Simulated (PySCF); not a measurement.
**C3H8BFO: a tour of settings**

Aim: see how C3H8BFO (`BOC(C)(C)F`) answers to the choice of functional, basis, grid and SCF options, and what happens with inputs that are wrong on purpose.

Programs: PySCF 2.14.0, with density-fitted response routines of our own. Each step states its level of theory. These are calculated values for one molecule, in the gas phase or a continuum, unless marked as measured. Atoms are numbered from 0 throughout.

### 1 The starting structure

14 atoms, charge 0, multiplicity 1; geometry from: GFN2-xTB.

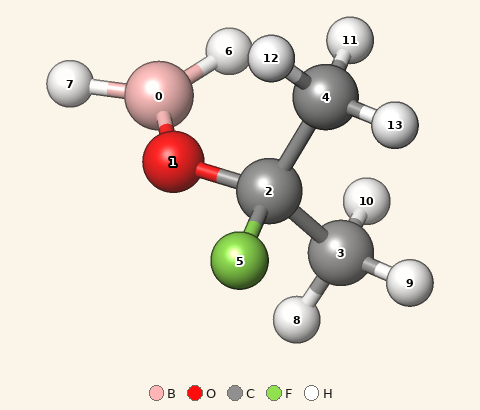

The starting geometry (boron pink, oxygen red, carbon grey, fluorine green, hydrogen white), atoms numbered.

### 2 Spin-spin couplings: PBE0/6-311G**

Job settings and geometry (Å):

```
{"job": {"kind": "j", "xc": "PBE0", "basis": "6-311G**", "scf": {"aux": "def2-universal-jkfit"}}, "charge": 0, "multiplicity": 1}
B      1.849979    -0.410076    -0.445865
O      1.208317    -0.358925     0.709315
C     -0.127704    -0.033535     0.925703
C     -0.437443     1.412544     0.554096
C     -1.080562    -1.032356     0.277659
F     -0.285799    -0.147471     2.302799
H      1.337920    -0.172769    -1.483388
H      2.978412    -0.710907    -0.369971
H      0.259882     2.070720     1.066921
H     -1.450654     1.659536     0.859202
H     -0.334700     1.544630    -0.518393
H     -0.987565    -0.980983    -0.802814
H     -0.828571    -2.035599     0.613025
H     -2.102190    -0.805281     0.569570
```

Method: PBE0/6-311G** indirect spin-spin coupling, non-relativistic, gas phase.

The run is started by

```bash
$ OMP_NUM_THREADS=1 python probes_run.py task.json out
```

One launch serves the whole session: the jobs run in the order shown.

The program printed:

```text
final grid: 110624 points
cycle   1  E = -318.6969106815  dE =  6.196e-01  |g| = 7.971e-01  |ddm| = 2.681e+00
cycle   2  E = -318.5835764964  dE =  1.133e-01  |g| = 1.165e+00  |ddm| = 1.158e+00
cycle   3  E = -318.8081255955  dE = -2.245e-01  |g| = 1.131e-01  |ddm| = 7.272e-01
cycle   4  E = -318.8104075340  dE = -2.282e-03  |g| = 4.376e-02  |ddm| = 8.732e-02
cycle   5  E = -318.8107451013  dE = -3.376e-04  |g| = 1.319e-02  |ddm| = 3.119e-02
cycle   6  E = -318.8107737961  dE = -2.869e-05  |g| = 3.278e-03  |ddm| = 1.005e-02
cycle   7  E = -318.8107757198  dE = -1.924e-06  |g| = 4.560e-04  |ddm| = 2.149e-03
cycle   8  E = -318.8107757710  dE = -5.117e-08  |g| = 1.210e-04  |ddm| = 5.782e-04
cycle   9  E = -318.8107757736  dE = -2.662e-09  |g| = 4.133e-05  |ddm| = 1.083e-04
cycle  10  E = -318.8107757740  dE = -3.804e-10  |g| = 5.849e-06  |ddm| = 3.549e-05
converged SCF energy = -318.8107757740

Indirect spin-spin couplings (Hz)
  i      j    bonds     total        FC       PSO       DSO        SD
  0 B    1 O    1     -6.314   -13.100     7.220    -0.120    -0.314
  0 B    2 C    2      0.694     0.886    -0.114    -0.081     0.002
  0 B    3 C    3      0.492     0.567    -0.039    -0.027    -0.010
  0 B    4 C    3      0.562     0.640    -0.043    -0.025    -0.011
  0 B    5 F    3      8.622     7.538     0.899    -0.644     0.829
  0 B    6 H    1    119.067   119.077    -1.251     0.866     0.374
  0 B    7 H    1    131.591   131.506    -1.140     0.800     0.425
  0 B   10 H    4      0.389     0.455    -0.237     0.202    -0.031
  0 B   11 H    4      0.399     0.465    -0.244     0.211    -0.033
  1 O    2 C    1     16.713    14.930     1.977    -0.193         -
  1 O    3 C    2     -1.633    -1.957     0.331    -0.007         -
  1 O    4 C    2     -1.531    -1.855     0.330    -0.006         -
  1 O    5 F    2    -55.592   -45.113    -6.373    -0.049    -4.057
  1 O    6 H    2      2.208     0.968     1.108     0.132         -
  1 O    7 H    2    -17.202   -18.308     1.041     0.065         -
  1 O    8 H    3     -1.658    -1.610     0.009    -0.056         -
  1 O    9 H    3     -3.161    -3.330    -0.091     0.260         -
  1 O   10 H    3      0.385     0.293     0.077     0.015         -
  1 O   11 H    3      0.387     0.288     0.085     0.014         -
  1 O   12 H    3     -1.596    -1.550     0.007    -0.053         -
  1 O   13 H    3     -3.132    -3.302    -0.090     0.261         -
  2 C    3 C    1     42.119    43.060    -1.248     0.307         -
  2 C    4 C    1     42.113    43.058    -1.252     0.307         -
  2 C    5 F    1   -237.735  -255.326     0.254     1.142    16.195
  2 C    6 H    3      4.412     4.386    -0.084     0.110         -
  2 C    7 H    3      9.170     9.284     0.296    -0.410         -
  2 C    8 H    2     -7.662    -7.608    -0.182     0.128         -
  2 C    9 H    2     -4.329    -4.292    -0.176     0.139         -
  2 C   10 H    2     -2.295    -2.330    -0.128     0.163         -
  2 C   11 H    2     -2.301    -2.338    -0.125     0.161         -
  2 C   12 H    2     -7.672    -7.618    -0.183     0.129         -
  2 C   13 H    2     -4.278    -4.238    -0.180     0.139         -
  3 C    4 C    2      5.626     5.811    -0.194     0.009         -
  3 C    5 F    2     23.431    26.272    -3.205     0.003     0.361
  3 C    6 H    4      0.365     0.355    -0.073     0.083         -
  3 C    7 H    4     -0.511    -0.450     0.198    -0.259         -
  3 C    8 H    1    119.307   117.519     0.970     0.818         -
  3 C    9 H    1    120.706   118.887     1.015     0.804         -
  3 C   10 H    1    116.490   114.605     1.072     0.813         -
  3 C   11 H    3      0.774     0.794    -0.043     0.024         -
  3 C   12 H    3      5.684     5.793     0.356    -0.466         -
  3 C   13 H    3      1.055     1.066    -0.048     0.037         -
  4 C    5 F    2     23.245    26.092    -3.209     0.003     0.360
  4 C    6 H    4      0.416     0.403    -0.078     0.090         -
  4 C    7 H    4     -0.505    -0.443     0.198    -0.260         -
  4 C    8 H    3      5.687     5.797     0.357    -0.466         -
  4 C    9 H    3      1.014     1.025    -0.044     0.033         -
  4 C   10 H    3      0.821     0.839    -0.047     0.029         -
  4 C   11 H    1    116.563   114.680     1.070     0.813         -
  4 C   12 H    1    119.206   117.415     0.973     0.818         -
  4 C   13 H    1    120.712   118.891     1.017     0.804         -
  5 F    6 H    4      1.915     2.441     0.829    -1.429     0.075
  5 F    7 H    4     -0.254    -0.240     1.082    -1.187     0.092
  5 F    8 H    3      5.413     6.033    -0.128     0.011    -0.503
  5 F    9 H    3      1.939     1.536     0.915     0.033    -0.545
  5 F   10 H    3     31.310    33.232     0.303    -2.025    -0.200
  5 F   11 H    3     31.219    33.137     0.305    -2.024    -0.199
  5 F   12 H    3      5.751     6.393    -0.155     0.029    -0.515
  5 F   13 H    3      1.672     1.255     0.936     0.017    -0.536
  6 H    7 H    2     13.065    13.506     1.471    -1.912         -
  6 H    9 H    5     -0.231    -0.075     0.813    -0.968         -
  6 H   10 H    5      0.210    -0.086    -1.474     1.770         -
  6 H   11 H    5      0.204    -0.103    -1.519     1.826         -
  6 H   13 H    5     -0.228    -0.075     0.808    -0.961         -
  7 H    9 H    5     -0.171     0.090     1.175    -1.436         -
  7 H   10 H    5     -0.210    -0.042     0.555    -0.723         -
  7 H   11 H    5     -0.218    -0.049     0.555    -0.723         -
  7 H   13 H    5     -0.179     0.082     1.176    -1.438         -
  8 H    9 H    2    -12.828   -12.720     2.206    -2.315         -
  8 H   10 H    2    -12.661   -12.550     2.208    -2.319         -
  8 H   12 H    4      3.284     3.610     1.665    -1.990         -
  9 H   10 H    2    -12.861   -12.730     2.272    -2.403         -
  9 H   13 H    4      0.753     0.513    -1.172     1.413         -
 10 H   11 H    4      0.703     0.497    -1.107     1.313         -
 11 H   12 H    2    -12.712   -12.602     2.203    -2.312         -
 11 H   13 H    2    -12.855   -12.723     2.270    -2.402         -
 12 H   13 H    2    -12.835   -12.726     2.206    -2.315         -
```

Wall time 22 s (1 thread of Arm Neoverse V1, shared host); peak memory 0.81 GiB.

The basis is not made for couplings: without tight functions at the nuclei these values are rough.

Couplings of 1 Hz or more over one to four bonds, nine at most for each number, with means over like pairs (isotopes 11B, 13C, 19F, 1H, 17O):

```
  pair  bonds  J (Hz)  Fermi contact (Hz)  dihedral (°)
 C2–F5      1  -237.7              -255.3             –
 B0–H6      1   125.3               125.3             –
 C3–H8      1   118.8               117.0             –
 C2–C3      1    42.1                43.1             –
 O1–C2      1    16.7                14.9             –
 B0–O1      1    -6.3               -13.1             –
 O1–F5      2   -55.6               -45.1             –
 C3–F5      2    23.3                26.2             –
 H6–H7      2    13.1                13.5             –
 H8–H9      2   -12.8               -12.7             –
 O1–H6      2    -7.5                -8.7             –
 C3–C4      2     5.6                 5.8             –
 C2–H8      2    -4.8                -4.7             –
 O1–C3      2    -1.6                -1.9             –
 F5–H8      3    12.9                13.6             –
 B0–F5      3     8.6                 7.5           179
 C2–H6      3     6.8                 6.8             –
C3–H11      3     2.5                 2.6             –
 O1–H8      3    -1.5                -1.5             –
```

Means hide unlike values in this fixed geometry: O1–H6 from -17.2 to 2.2 Hz; C2–H8 from -7.7 to -2.3 Hz; F5–H8 from 1.7 to 31.3 Hz. They hold only if the pairs exchange fast.

The spin-dipole term was solved for some atoms only; pairs without it lack that part.

The response was solved for the nuclei of B, C, F, H alone, so couplings that need other nuclei can be missing.

Quadrupole couplings from the field gradients of the same density:

```
atom  isotope  eQq/h (MHz)     η
  O1      17O       -8.287  0.34
  B0      11B        4.268  0.39
```

### 3 J couplings: HCTH407/def2-TZVP in tetrahydrofuran

Settings changed since step 2:

```diff
@@ -1,2 +1,2 @@
-{"job": {"kind": "j", "xc": "PBE0", "basis": "6-311G**", "scf": {"aux": "def2-universal-jkfit"}}, "charge": 0, "multiplicity": 1}
+{"job": {"kind": "j", "xc": "HCTH407", "basis": "def2-TZVP", "solvent": "tetrahydrofuran", "scf": {"damp": 0.2, "guess": "vsap"}}, "charge": 0, "multiplicity": 1}
 B      1.849979    -0.410076    -0.445865
```

Method: HCTH407/def2-TZVP indirect spin-spin coupling, non-relativistic, IEF-PCM tetrahydrofuran.

The program printed:

```text
damping 0.20 in the first 6 cycles
final grid: 110624 points
cycle   1  E = -311.1582140462  dE =  6.461e+00  |g| = 5.007e+00  |ddm| = 4.925e+01
cycle   2  E = -298.6215040105  dE =  1.254e+01  |g| = 9.719e+00  |ddm| = 4.928e+01
cycle   3  E = -284.1873881523  dE =  1.443e+01  |g| = 8.230e+00  |ddm| = 3.390e+01
cycle   4  E = -269.1016702931  dE =  1.509e+01  |g| = 1.341e+01  |ddm| = 3.447e+01
cycle   5  E = -271.3309765991  dE = -2.229e+00  |g| = 1.044e+01  |ddm| = 5.231e+01
cycle   6  E = -251.6931080825  dE =  1.964e+01  |g| = 1.424e+01  |ddm| = 5.277e+01
cycle   7  E = -232.6976575166  dE =  1.900e+01  |g| = 1.748e+01  |ddm| = 2.010e+02
cycle   8  E = -303.7434784681  dE = -7.105e+01  |g| = 5.914e+00  |ddm| = 1.144e+02
cycle   9  E = -303.7062665291  dE =  3.721e-02  |g| = 7.458e+00  |ddm| = 1.899e+02
cycle  10  E = -311.6678753448  dE = -7.962e+00  |g| = 5.343e+00  |ddm| = 4.682e+00
cycle  11  E = -318.0983239308  dE = -6.430e+00  |g| = 2.155e+00  |ddm| = 3.286e+00
cycle  12  E = -318.8495799941  dE = -7.513e-01  |g| = 1.255e+00  |ddm| = 1.379e+00
cycle  13  E = -319.1139465379  dE = -2.644e-01  |g| = 4.889e-01  |ddm| = 6.890e-01
cycle  14  E = -319.1605623558  dE = -4.662e-02  |g| = 2.867e-01  |ddm| = 5.241e-01
cycle  15  E = -319.1752446957  dE = -1.468e-02  |g| = 6.663e-02  |ddm| = 1.804e-01
cycle  16  E = -319.1761258092  dE = -8.811e-04  |g| = 2.391e-02  |ddm| = 7.513e-02
cycle  17  E = -319.1762557990  dE = -1.300e-04  |g| = 1.000e-02  |ddm| = 2.227e-02
cycle  18  E = -319.1762726488  dE = -1.685e-05  |g| = 3.191e-03  |ddm| = 6.584e-03
cycle  19  E = -319.1762743674  dE = -1.719e-06  |g| = 7.791e-04  |ddm| = 3.064e-03
cycle  20  E = -319.1762744708  dE = -1.034e-07  |g| = 1.344e-04  |ddm| = 6.058e-04
cycle  21  E = -319.1762744748  dE = -4.030e-09  |g| = 2.406e-05  |ddm| = 1.337e-04
cycle  22  E = -319.1762744748  dE = -4.047e-11  |g| = 1.932e-05  |ddm| = 2.904e-05
converged SCF energy = -319.1762744748

Indirect spin-spin couplings (Hz)
  i      j    bonds     total        FC       PSO       DSO        SD
  0 B    1 O    1     -7.836   -13.770     6.417    -0.115    -0.368
  0 B    2 C    2      0.652     0.814    -0.092    -0.083     0.014
  0 B    3 C    3      1.146     1.212    -0.031    -0.027    -0.008
  0 B    4 C    3      1.210     1.280    -0.035    -0.026    -0.009
  0 B    5 F    3      7.512     6.557     0.860    -0.651     0.746
  0 B    6 H    1    134.658   134.592    -1.322     0.862     0.527
  0 B    7 H    1    141.393   141.349    -1.249     0.801     0.492
  0 B    9 H    4     -0.180    -0.016     0.371    -0.515    -0.020
  0 B   10 H    4      0.383     0.433    -0.218     0.202    -0.033
  0 B   11 H    4      0.395     0.445    -0.226     0.211    -0.035
  0 B   13 H    4     -0.175    -0.011     0.368    -0.512    -0.020
  1 O    2 C    1     24.469    22.517     2.143    -0.191         -
  1 O    3 C    2     -1.683    -2.012     0.335    -0.006         -
  1 O    4 C    2     -1.565    -1.893     0.334    -0.006         -
  1 O    5 F    2    -48.790   -40.665    -4.484    -0.044    -3.598
  1 O    6 H    2      3.159     1.961     1.066     0.133         -
  1 O    7 H    2    -18.439   -19.507     1.002     0.066         -
  1 O    8 H    3     -1.857    -1.813     0.011    -0.055         -
  1 O    9 H    3     -3.223    -3.391    -0.095     0.263         -
  1 O   10 H    3      0.440     0.345     0.079     0.016         -
  1 O   11 H    3      0.439     0.337     0.087     0.015         -
  1 O   12 H    3     -1.792    -1.750     0.010    -0.052         -
  1 O   13 H    3     -3.200    -3.369    -0.094     0.263         -
  2 C    3 C    1     34.994    36.062    -1.374     0.306         -
  2 C    4 C    1     35.038    36.110    -1.378     0.306         -
  2 C    5 F    1   -306.321  -321.871    -0.597     1.128    15.018
  2 C    6 H    3      4.276     4.239    -0.072     0.109         -
  2 C    7 H    3      9.414     9.549     0.278    -0.412         -
  2 C    8 H    2     -8.753    -8.649    -0.230     0.126         -
  2 C    9 H    2     -4.982    -4.894    -0.224     0.135         -
  2 C   10 H    2     -2.413    -2.418    -0.152     0.157         -
  2 C   11 H    2     -2.407    -2.415    -0.149     0.156         -
  2 C   12 H    2     -8.758    -8.654    -0.231     0.127         -
  2 C   13 H    2     -4.931    -4.840    -0.227     0.136         -
  3 C    4 C    2      6.893     7.084    -0.200     0.009         -
  3 C    5 F    2     23.475    26.155    -3.151    -0.001     0.471
  3 C    6 H    4      0.272     0.261    -0.072     0.084         -
  3 C    7 H    4     -0.656    -0.585     0.190    -0.260         -
  3 C    8 H    1    105.610   103.679     1.128     0.802         -
  3 C    9 H    1    108.862   106.951     1.126     0.785         -
  3 C   10 H    1    105.624   103.669     1.163     0.792         -
  3 C   11 H    3      0.695     0.718    -0.046     0.023         -
  3 C   12 H    3      5.553     5.690     0.331    -0.468         -
  3 C   13 H    3      1.040     1.052    -0.049     0.037         -
  4 C    5 F    2     23.290    25.979    -3.156    -0.001     0.469
  4 C    6 H    4      0.310     0.297    -0.078     0.091         -
  4 C    7 H    4     -0.650    -0.579     0.189    -0.260         -
  4 C    8 H    3      5.561     5.698     0.331    -0.468         -
  4 C    9 H    3      0.994     1.007    -0.045     0.033         -
  4 C   10 H    3      0.747     0.768    -0.049     0.028         -
  4 C   11 H    1    105.753   103.799     1.161     0.792         -
  4 C   12 H    1    105.402   103.469     1.130     0.803         -
  4 C   13 H    1    108.874   106.962     1.128     0.785         -
  5 F    6 H    4      3.791     4.350     0.811    -1.436     0.067
  5 F    7 H    4     -0.376    -0.335     1.049    -1.192     0.102
  5 F    8 H    3      6.821     7.652    -0.371     0.001    -0.461
  5 F    9 H    3      1.373     1.281     0.591     0.025    -0.523
  5 F   10 H    3     35.850    37.948     0.139    -2.042    -0.196
  5 F   11 H    3     35.778    37.871     0.143    -2.041    -0.195
  5 F   12 H    3      7.191     8.042    -0.397     0.019    -0.473
  5 F   13 H    3      1.078     0.968     0.611     0.009    -0.510
  6 H    7 H    2     10.278    10.888     1.317    -1.928         -
  6 H    9 H    5     -0.221    -0.033     0.781    -0.969         -
  6 H   10 H    5      0.310    -0.026    -1.445     1.781         -
  6 H   11 H    5      0.286    -0.060    -1.491     1.837         -
  6 H   13 H    5     -0.221    -0.035     0.776    -0.963         -
  7 H    9 H    5     -0.198     0.107     1.134    -1.440         -
  7 H   10 H    5     -0.208    -0.007     0.522    -0.723         -
  7 H   11 H    5     -0.217    -0.015     0.521    -0.723         -
  7 H   13 H    5     -0.206     0.100     1.135    -1.442         -
  8 H    9 H    2    -12.910   -12.730     2.171    -2.351         -
  8 H   10 H    2    -12.820   -12.643     2.176    -2.354         -
  8 H   11 H    4     -0.150     0.182     1.265    -1.597         -
  8 H   12 H    4      2.952     3.355     1.595    -1.998         -
  9 H   10 H    2    -13.271   -13.070     2.237    -2.439         -
  9 H   12 H    4     -0.182     0.148     1.258    -1.587         -
  9 H   13 H    4      0.735     0.462    -1.143     1.416         -
 10 H   11 H    4      0.772     0.520    -1.064     1.316         -
 11 H   12 H    2    -12.883   -12.707     2.171    -2.347         -
 11 H   13 H    2    -13.263   -13.061     2.236    -2.438         -
 12 H   13 H    2    -12.936   -12.757     2.171    -2.350         -
```

It took 40 s on 1 thread of Arm Neoverse V1, shared host; peak memory 0.87 GiB.

The basis is not made for couplings: without tight functions at the nuclei these values are rough.

This run: J(C2,F5) -306.3 Hz, J(B0,H6) 138.0 Hz, J(C3,H8) 106.7 Hz (means over like pairs).

(Continued in part 2 of 2.)
